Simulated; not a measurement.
**WS2: the cell at several levels of theory**

Aim: relax a WS2 bilayer, stacking A'B with PBE-D3(BJ), r2SCAN+rVV10 and PBE-D4 and see how far the functionals disagree on the cell. This is a trial cell built on a prototype, not taken from a measured structure, and it needn't be the compound's ground state.

Code: an electronic-structure code. PAW datasets, plane waves, zero pressure. All values are calculated for a non-magnetic cell, which may be hypothetical.

## (1) The system as given

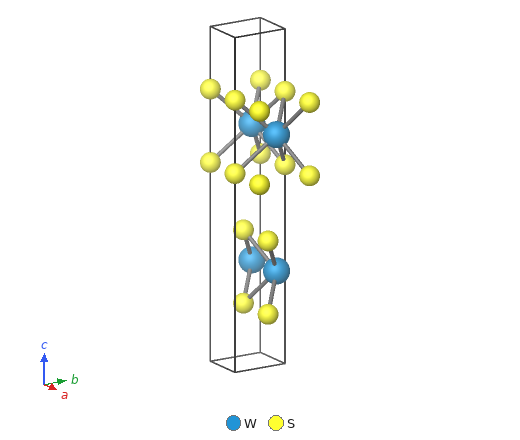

The cell seen slightly off an axis (tungsten blue, sulfur yellow). 2×1×1 cells are drawn. The vacuum above and below the sheet is cut short.

Coordinates:

```
CELL_PARAMETERS angstrom
3.60136 0.00000 0.00000
-1.80068 3.11887 0.00000
0.00000 0.00000 28.00000
ATOMIC_POSITIONS crystal
W 0.33333 0.66667 0.38333
S 0.66667 0.33333 0.44612
S 0.66667 0.33333 0.32053
W 0.33333 0.66667 0.61667
S 0.00000 0.00000 0.67947
S 0.00000 0.00000 0.55388
```
Two periodic directions, a and b.

## (2) Relaxing with PBE-D3(BJ)

The input, input.yaml:

```yaml
crystal:
  lattice:
    - [3.60135678, 0.0, 0.0]
    - [-1.80067839, 3.1188664596, 0.0]
    - [0.0, 0.0, 28.0]
  atoms:
    - { symbol: W, position: [0.3333333333, 0.6666666667, 0.3833252614] }
    - { symbol: S, position: [0.6666666667, 0.3333333333, 0.4461160714] }
    - { symbol: S, position: [0.6666666667, 0.3333333333, 0.3205344514] }
    - { symbol: W, position: [0.3333333333, 0.6666666667, 0.6166747386] }
    - { symbol: S, position: [0.0, 0.0, 0.6794655486] }
    - { symbol: S, position: [0.0, 0.0, 0.5538839286] }
  periodic: [true, true, false]
kpoints:
  mp_grid: { grid: [12, 12, 1] }
hamiltonian:
  xc: pbe
  dispersion: d3bj
scf:
  occupations: { method: fermi_dirac, width: 0.02 }
relax:
  f_tol: 0.005
  cell: {}
output:
  write_density: true
  write_potential: true
  elf: true
  volumetric_format: npy
```

The run is started by

```console
$ dft run input.yaml --threads 4 --pin off --max-ram 5529MiB --backend cpu --events-out ev --progress --plain --runs-dir out
```

Output, cut to the lines that bear on the results:

```text
Warning: crystal.periodic: the lattice vector that does not repeat stood 0.000° off the slab's normal, 28.000 Å along it as the deck builds it. The run solves the slab on a vector along the normal, 43.900 Å long, with every atom where it was (on the deck's vector they left 17.95 Å outside [...]
Warning: RAYON_NUM_THREADS=4 ignored (pool sized by the plan → 4); use --threads N
[...]
Pseudopotentials: kind: paw
Pseudopotential: W, paw, valence charge 14, recommended cutoff 420 eV (normal), W.paw
Pseudopotential: S, paw, valence charge 6, recommended cutoff 420 eV (normal), S.paw
Functional definition: PBE
[...]
Crystal: 6 atoms, lattice volume = 493.093 Å³
Basis set: ecut = 420 eV, 9483 PW (Γ), exchange–correlation on 50×50×600 points (8 copies of the dense FFT grid, shifted against one another)
Bands: 32, of which v1, the nominal top of the filled ones, is band 26 counted from 1 (25 counted from 0)
Symmetry: 12 space group operations
Space group: P-3m1 (ITA 164), of the structure as read, at distance tolerance 7.9e-5 Å
k-points: 19 of 144
[...]
SCF iter   1: F=—  HF=-24379.619761 eV  |F-HF|=—  |Δ(HF+E_count)|=         —  Δρ=3.37e-3  dr2=1.36e-1  ethr=1.77e-3  ⟨swp⟩=11.1  Hψ=3813  notcnv=0
[...]
WARN: dispersion: an atom stands within reach of a switch of its C6 between two reference coordination numbers of its element: through that C6 alone, e_disp changes by 0.025 eV or more while the distances to its neighbours run over a stretch of 0.05 Å that contains this geometry (sites [...]
SCF converged after 8 iterations
Free energy (F): -24384.981909 eV
[...]
E sigma→0 (E₀):  -24384.981909 eV
Fermi energy:    -4.576303 eV
[...]
--- Forces (eV/Å), atoms counted from 1 ---
  atom   1  W      0.00000000     0.00000000    -0.00150133
  atom   2  S      0.00000000    -0.00000000    -0.00069691
  atom   3  S      0.00000000    -0.00000000     0.00139272
  atom   4  W      0.00000000    -0.00000000     0.00150133
  atom   5  S      0.00000000     0.00000000    -0.00139272
  atom   6  S     -0.00000000     0.00000000     0.00069691
[...]
--- 2D stress c σ (N/m, compression-positive) ---
       -0.017502      -0.000000      -0.000000
       -0.000000      -0.017502      -0.000000
       -0.000000      -0.000000      -0.000000
  P = ½ c Tr σ = -0.0175 N/m
--- Band table (eV; the first three rows and the last of 19) ---
[...]
--- Relaxed structure (7 steps of the walk, 7 accepted, 1 SCFs on fresh bases) ---
  F+E_penalty+E_count = -24384.98190901 eV   max|allowed force component| = 1.501e-3 eV/Å   (the final SCF, on the basis selected at the relaxed cell)
  cell:  # Å, volume = 379.5900 Å³
    - [3.1597963693868736, 6.438209591854146e-34, -4.4588104505168934e-80]
    - [-1.5798981846934368, 2.7364639266748703, -2.801964884462745e-80]
    - [-5.435240699623494e-79, -7.081991561100449e-79, 43.9001414432]
  atoms:
    - { symbol: W, position: [0.33333333333333337, 0.6666666666666667, 0.24904920326407623] }
    - { symbol: S, position: [0.6666666666666666, 0.33333333333333337, 0.2848518328828702] }
    - { symbol: S, position: [0.6666666666666666, 0.33333333333333337, 0.21314585148012205] }
    - { symbol: W, position: [0.33333333333333337, 0.6666666666666667, 0.3887619535912537] }
    - { symbol: S, position: [-3.927150890220145e-18, 4.269178270419135e-33, 0.4246653053752078] }
    - { symbol: S, position: [-1.416620015626744e-19, 4.228654203666626e-33, 0.35295932397245966] }
```

Run time: 89 s. Hardware: 4 threads of Arm Neoverse N1, shared host; peak memory 0.95 GiB.

The steps:

```
step  energy change (meV/atom)  largest force (eV/Å)  area (Å²/atom)
   1                       0.0                3.6312           1.872
   2                    -489.6                1.5564           1.787
   3                    -779.8                0.7102           1.613
   4                    -890.6                0.0439           1.449
   5                    -893.6                0.0682           1.437
   6                    -893.8                0.0121           1.441
   7                    -893.8                0.0019           1.441
   8                    -893.4                0.0015           1.441
```

The table lists every geometry solved, with passes on a fresh basis, whose energies don't compare exactly with the rows above.

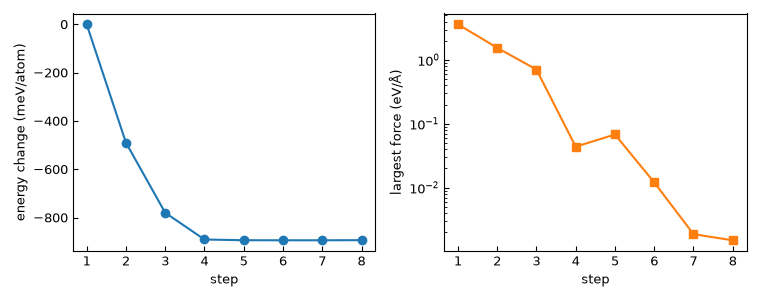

How energy and largest force fell into place.

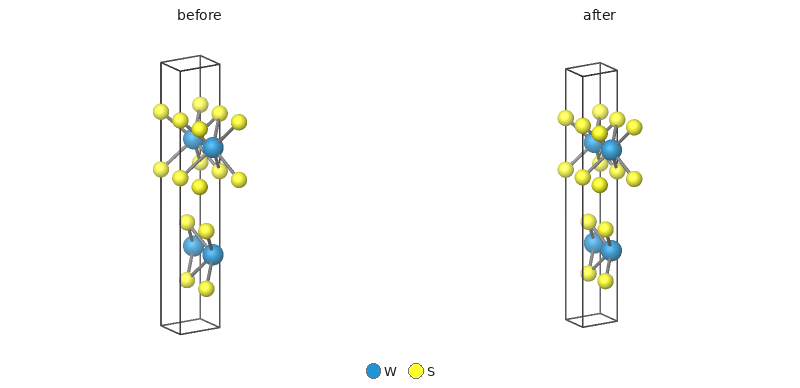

Start and end of the relaxation side by side.

|  | before | after | change |
| --- | --- | --- | --- |
| a (Å) | 3.601 | 3.160 | -12.26 % |
| area (Å²/atom) | 1.872 | 1.441 | -23.02 % |
| shortest distance (Å) | 2.723 | 2.408 | -11.57 % |
| thickness (Å) | 10.050 | 9.286 | -0.764 Å |

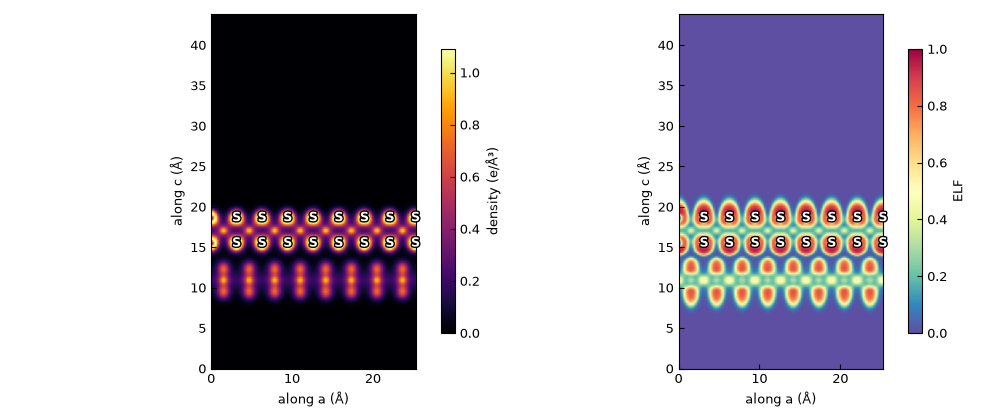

Density (left) and ELF (right) in a lattice plane of the grid's cell (edges 3.16 and 43.90 Å, at 0.000 of the third edge), which holds S. Only atoms in the plane are labelled; the density scale stops at 1.09 e/Å³. Both are smooth fields of the valence electrons: close to the nuclei they are not physical.

Maxima of ELF outside the ion cores: 0.96 beside S, off the lines to its neighbours, 0.9 Å from S; 0.87 on the S–W line, 0.8 Å from S; 0.86 in the shell around S, 0.7 Å from S.

## (3) r2SCAN+rVV10: cell and atoms

The cell of step 2 is the starting point.

The input, input.yaml:

```yaml
crystal:
  lattice:
    - [3.1597963694, 0.0, 0.0]
    - [-1.5798981847, 2.7364639267, 0.0]
    - [0.0, 0.0, 43.9001414432]
  atoms:
    - { symbol: W, position: [0.3333333333, 0.6666666667, 0.2490492033] }
    - { symbol: S, position: [0.6666666667, 0.3333333333, 0.2848518329] }
    - { symbol: S, position: [0.6666666667, 0.3333333333, 0.2131458515] }
    - { symbol: W, position: [0.3333333333, 0.6666666667, 0.3887619536] }
    - { symbol: S, position: [0.0, 0.0, 0.4246653054] }
    - { symbol: S, position: [0.0, 0.0, 0.352959324] }
  periodic: [true, true, false]
kpoints:
  mp_grid: { grid: [12, 12, 1] }
hamiltonian:
  xc: r2scan
  dispersion: rvv10
scf:
  occupations: { method: fermi_dirac, width: 0.02 }
relax:
  f_tol: 0.005
  cell: {}
```

The run is started by

```console
$ dft run input.yaml --threads 4 --pin off --max-ram 5529MiB --backend cpu --events-out ev --progress --plain --runs-dir out
```

Output, cut to the lines that bear on the results:

```text
Warning: RAYON_NUM_THREADS=4 ignored (pool sized by the plan → 4); use --threads N
[...]
[... 1 set-up line as earlier in the session ...]
Pseudopotential: W, paw, valence charge 14, recommended cutoff 500 eV (meta_gga), W.paw
Pseudopotential: S, paw, valence charge 6, recommended cutoff 500 eV (meta_gga), S.paw
Functional definition: r2SCAN+rVV10
[...]
Crystal: 6 atoms, lattice volume = 379.590 Å³
Basis set: ecut = 500 eV, 9545 PW (Γ), exchange–correlation on 108×108×1440 points (64 copies of the dense FFT grid, shifted against one another)
Bands: 32, of which v1, the nominal top of the filled ones, is band 26 counted from 1 (25 counted from 0)
[... 1 set-up line as earlier in the session ...]
Space group: P-3m1 (ITA 164), of the structure as read, at distance tolerance 7.2e-5 Å
k-points: 19 of 144
[...]
rVV10 density: all electrons in the spheres
[...]
       -0.000000       0.000000       0.000000
  P = ½ c Tr σ = 0.0191 N/m
--- Relaxed structure (6 steps of the walk, 5 accepted, 1 SCFs on fresh bases) ---
  F+E_penalty+E_count = -24415.26901682 eV   max|allowed force component| = 3.554e-3 eV/Å   (the final SCF, on the basis selected at the relaxed cell)
  cell:  # Å, volume = 382.2635 Å³
    - [3.1709042828605027, -8.965132737207375e-34, 1.7833155863200622e-81]
    - [-1.5854521414302514, 2.7460836619260727, -2.5081623902174795e-81]
    - [2.477621888399813e-80, -2.593302245360216e-80, 43.9001414432]
  atoms:
    - { symbol: W, position: [0.3333333333333333, 0.6666666666666666, 0.24677288894860555] }
    - { symbol: S, position: [0.6666666666666666, 0.3333333333333333, 0.2823406154802601] }
    - { symbol: S, position: [0.6666666666666666, 0.3333333333333333, 0.21118541205348565] }
    - { symbol: W, position: [0.3333333333333333, 0.6666666666666666, 0.3910382679513944] }
    - { symbol: S, position: [4.073677496812962e-18, 1.163907856232269e-18, 0.42662574484651444] }
    - { symbol: S, position: [5.218161627275913e-18, 1.4909033220788267e-18, 0.35547054141973994] }
```

It took 3.6 min on 4 threads of Arm Neoverse N1, shared host; peak memory 2 GiB.

Step by step:

```csv
step,energy change (meV/atom),largest force (eV/Å),area (Å²/atom)
1,0.0,0.2373,1.441
2*,1.7,0.3637,1.474
3,-2.6,0.0325,1.452
4,-2.6,0.0210,1.452
5,-2.6,0.0111,1.451
6,-2.7,0.0035,1.451
7,-2.7,0.0036,1.451
```

A star marks a trial step that the optimiser took back.

The table lists every geometry solved, with passes on a fresh basis, whose energies don't compare exactly with the rows above.

|  | before | after | change |
| --- | --- | --- | --- |
| a (Å) | 3.160 | 3.171 | +0.35 % |
| area (Å²/atom) | 1.441 | 1.451 | +0.70 % |
| shortest distance (Å) | 2.408 | 2.406 | -0.08 % |
| thickness (Å) | 9.286 | 9.458 | +0.172 Å |

## (4) Relaxation with PBE-D4

input.yaml, as its differences from that of step 3:

```diff
@@ -16,4 +16,4 @@
 hamiltonian:
-  xc: r2scan
-  dispersion: rvv10
+  xc: pbe
+  dispersion: d4
 scf:
@@ -23 +23,6 @@
   cell: {}
+output:
+  write_density: true
+  write_potential: true
+  elf: true
+  volumetric_format: npy
```

The run is started by

```console
$ dft run input.yaml --threads 4 --pin off --max-ram 5529MiB --backend cpu --events-out ev --progress --plain --runs-dir out
```

Output, cut to the lines that bear on the results:

```text
Warning: RAYON_NUM_THREADS=4 ignored (pool sized by the plan → 4); use --threads N
[...]
[... 4 set-up lines as earlier in the session ...]
[...]
Crystal: 6 atoms, lattice volume = 379.590 Å³
Basis set: ecut = 420 eV, 7323 PW (Γ), exchange–correlation on 48×48×600 points (8 copies of the dense FFT grid, shifted against one another)
Bands: 32, of which v1, the nominal top of the filled ones, is band 26 counted from 1 (25 counted from 0)
[... 2 set-up lines as earlier in the session ...]
k-points: 19 of 144
[...]
SCF iter   1: F=—  HF=-24385.130538 eV  |F-HF|=—  |Δ(HF+E_count)|=         —  Δρ=2.92e-3  dr2=3.83e-2  ethr=1.77e-3  ⟨swp⟩=14.2  Hψ=4603  notcnv=0
[...]
  P = ½ c Tr σ = 0.0332 N/m
--- Band table (eV; the first three rows and the last of 19) ---
[...]
--- Relaxed structure (3 steps of the walk, 2 accepted, 1 SCFs on fresh bases) ---
  F+E_penalty+E_count = -24385.14268346 eV   max|allowed force component| = 3.588e-3 eV/Å   (the final SCF, on the basis selected at the relaxed cell)
  cell:  # Å, volume = 379.3302 Å³
    - [3.158714766087798, 0.0, 1.6498797213490876e-83]
    - [-1.579357383043899, 2.735527230741054, -8.422587029972427e-83]
    - [2.292234836166472e-82, -1.2188641776497635e-81, 43.9001414432]
  atoms:
    - { symbol: W, position: [0.33333333333333337, 0.6666666666666667, 0.24872361593620948] }
    - { symbol: S, position: [0.6666666666666666, 0.33333333333333337, 0.2845351769093079] }
    - { symbol: S, position: [0.6666666666666666, 0.33333333333333337, 0.212821068473882] }
    - { symbol: W, position: [0.33333333333333337, 0.6666666666666667, 0.38908754096379045] }
    - { symbol: S, position: [6.748799648957897e-19, 1.9282284711308135e-19, 0.42499008842611813] }
    - { symbol: S, position: [6.579924648052327e-19, 1.8799784708720726e-19, 0.35327597999069216] }
```

It took 36 s on 4 threads of Arm Neoverse N1, shared host; peak memory 0.84 GiB.

Ionic steps:

```csv
step,energy change (meV/atom),largest force (eV/Å),area (Å²/atom)
1,0.0,0.0147,1.441
2*,0.1,0.0335,1.441
3,0.0,0.0036,1.440
4,0.0,0.0036,1.440
```

A star marks a trial step that the optimiser took back.

The table lists every geometry solved, with passes on a fresh basis, whose energies don't compare exactly with the rows above.

|  | before | after | change |
| --- | --- | --- | --- |
| a (Å) | 3.160 | 3.159 | -0.03 % |
| area (Å²/atom) | 1.441 | 1.440 | -0.07 % |
| shortest distance (Å) | 2.408 | 2.408 | -0.01 % |
| thickness (Å) | 9.286 | 9.314 | +0.029 Å |

## (5) Results

```
       level  a (Å)  area (Å²/atom)  SCF geometries
  PBE-D3(BJ)  3.160           1.441               8
r2SCAN+rVV10  3.171           1.451               7
      PBE-D4  3.159           1.440               4
```

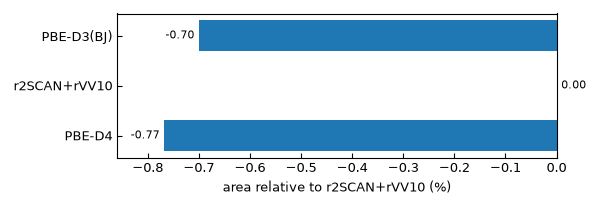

Relaxed area of each level against r2SCAN+rVV10.

The first relaxation changed the area by -23.0 % from the start. PBE-D4 gives the smallest cell and r2SCAN+rVV10 the largest; they differ by 0.8 % in area, a mean of 0.4 % in length.
